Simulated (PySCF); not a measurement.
## NMR shielding calculation of C₄H₈Si

- system: C₄H₈Si
- method: GIAO PBE0/pcSseg-1 NMR shielding, non-relativistic, gas phase (PySCF 2.14.0)

The geometry comes from this level: GFN2-xTB. Figures and captions count atoms from 1; the log counts them from 0 in places.

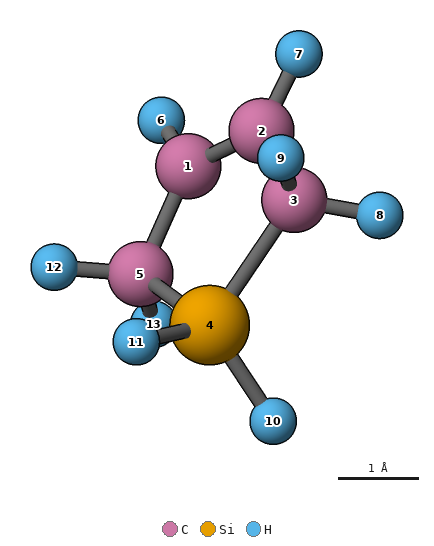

**Figure 1.** The structure (ball-and-stick view, seen at a tilt; atoms are numbered from 1 in the order of the input).

The input:
```
{"job": {"kind": "nmr", "xc": "PBE0", "basis": "pcSseg-1"}, "charge": 0, "multiplicity": 1}
C     -0.802760    -1.126300     0.087029
C      0.504148    -1.272204     0.215808
C      1.384492    -0.060635     0.123046
Si     0.171538     1.381516    -0.179224
C     -1.362343     0.246118    -0.148137
H     -1.489779    -1.959313     0.143810
H      0.967978    -2.233856     0.386311
H      1.964925     0.046806     1.041195
H      2.112173    -0.190591    -0.680114
H      0.174894     2.370821     0.903052
H      0.373051     2.039154    -1.473738
H     -1.931441     0.260941    -1.079670
H     -2.071266     0.498030     0.642903
```

The first line tells a small driver script what to run in PySCF; the rest is the geometry in Å.

Run on 1 CPU thread, shared host.

Launch command:
```bash
OMP_NUM_THREADS=1 python <driver script> task.json out
```

Log:
```
coarse grid: 10928 points
cycle   1  E = -446.2933726102  dE =  4.957e-01  |g| = 4.023e-01  |ddm| = 3.197e+00
cycle   2  E = -446.2755824818  dE =  1.779e-02  |g| = 4.787e-01  |ddm| = 7.840e-01
cycle   3  E = -446.3372449988  dE = -6.166e-02  |g| = 3.085e-02  |ddm| = 4.717e-01
cycle   4  E = -446.3374741740  dE = -2.292e-04  |g| = 7.440e-03  |ddm| = 4.299e-02
cycle   5  E = -446.3374850956  dE = -1.092e-05  |g| = 2.826e-03  |ddm| = 1.062e-02
cycle   6  E = -446.3374871973  dE = -2.102e-06  |g| = 3.705e-04  |ddm| = 3.301e-03
final grid: 99736 points
cycle   7  E = -446.3673454703  dE = -2.133e-05  |g| = 6.488e-03  |ddm| = 2.431e-02
cycle   8  E = -446.3673397351  dE =  5.735e-06  |g| = 8.001e-03  |ddm| = 1.304e-02
cycle   9  E = -446.3673568500  dE = -1.711e-05  |g| = 2.895e-04  |ddm| = 7.369e-03
cycle  10  E = -446.3673568651  dE = -1.507e-08  |g| = 1.121e-04  |ddm| = 3.458e-04
cycle  11  E = -446.3673568676  dE = -2.484e-09  |g| = 4.856e-05  |ddm| = 1.284e-04
cycle  12  E = -446.3673568681  dE = -5.239e-10  |g| = 1.865e-05  |ddm| = 5.384e-05
```

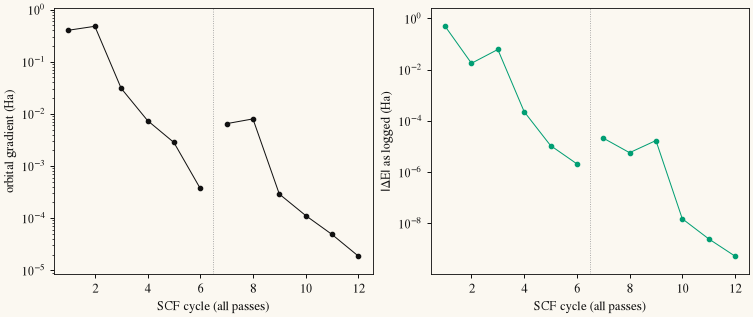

**Figure 2.** Convergence of the self-consistent field: orbital gradient and size of the energy change against the SCF cycle. The dotted line marks the change from a coarse to the final integration grid. The first 6 cycles use a coarse grid, the final grid takes over at cycle 7, and the field converges after 12 cycles in all.

```
converged SCF energy = -446.3673568681

GIAO shielding tensors (ppm)
atom      isotropic    diamagn.    paramagn.     s11        s22        s33       span
  0 C       48.252     255.259    -207.007    -61.371     66.211    139.914    201.285
  1 C       48.260     255.256    -206.995    -61.380     66.222    139.938    201.318
  2 C      169.922     252.314     -82.391    155.318    159.284    195.165     39.847
  3 Si     385.326     879.423    -494.098    339.953    385.155    430.868     90.915
  4 C      169.885     252.322     -82.437    155.273    159.249    195.134     39.861
  5 H       25.584      31.164      -5.579     23.371     25.962     27.420      4.048
  6 H       25.586      31.165      -5.579     23.373     25.960     27.425      4.052
  7 H       29.929      30.025      -0.096     25.432     27.330     37.026     11.594
  8 H       29.930      30.020      -0.090     25.431     27.334     37.023     11.592
  9 H       27.393      28.640      -1.247     24.112     25.052     33.015      8.903
 10 H       27.399      28.645      -1.246     24.112     25.059     33.027      8.916
 11 H       29.924      30.015      -0.091     25.427     27.330     37.016     11.589
 12 H       29.925      30.021      -0.096     25.428     27.327     37.019     11.591
```

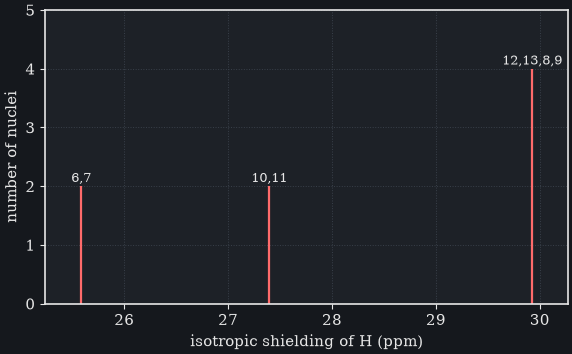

**Figure 3.** Isotropic shieldings of the hydrogen nuclei in this fixed geometry, labelled by atom number; shielding grows to the right, so chemical shift grows to the left. The least shielded is H6 (25.6 ppm), the most shielded H9 (29.9 ppm).

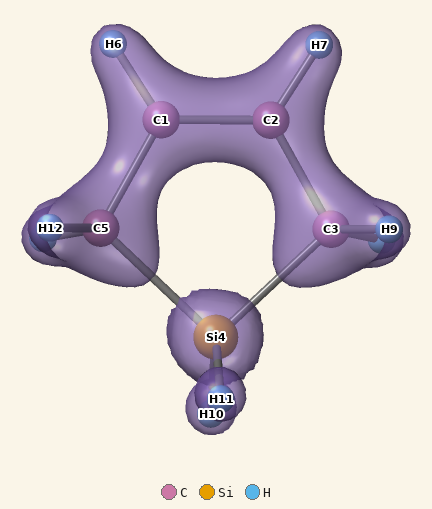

**Figure 4.** Isosurface of the electron density at 1 e/Å³ (purple), seen face on. At this value the surface falls into four separate pieces. It is pinched off along the C–Si (1.91 Å) contacts. On the grid the lowest density along these lines, outside the cores, is 2.3 e/Å³ (C–C, 1.32 Å), 0.76 e/Å³ (C–Si, 1.91 Å), 1.9 e/Å³ (C–H, 1.08 Å) and 1.7 e/Å³ (C–C, 1.50 Å).

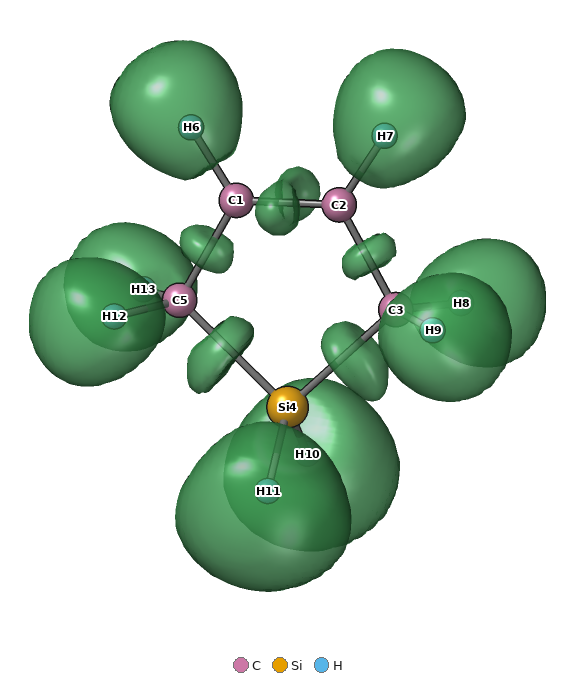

**Figure 5.** Isosurface of the electron localisation function at 0.85 (green), seen at an oblique angle. Only the valence region is drawn (cores and ρ < 0.01 e/Å³ removed). Along the contacts the grid gives the following. C–C (1.32 Å): the ELF peaks at about 0.95 between the atoms (a double or triple bond).

Results in brief:

```csv
quantity,value
outcome,converged
total energy,−446.367357 hartree
HOMO,−7.04 eV
LUMO,0.76 eV
dipole moment,0.08 D
"isotropic shielding, C",48.3 to 169.9 ppm
"isotropic shielding, Si",385.3 ppm
"isotropic shielding, H",25.6 to 29.9 ppm
wall time,20 s
peak memory,0.65 GiB
```

Hardware used: one thread of Intel Xeon Platinum 8488C. The machine was shared with other jobs.
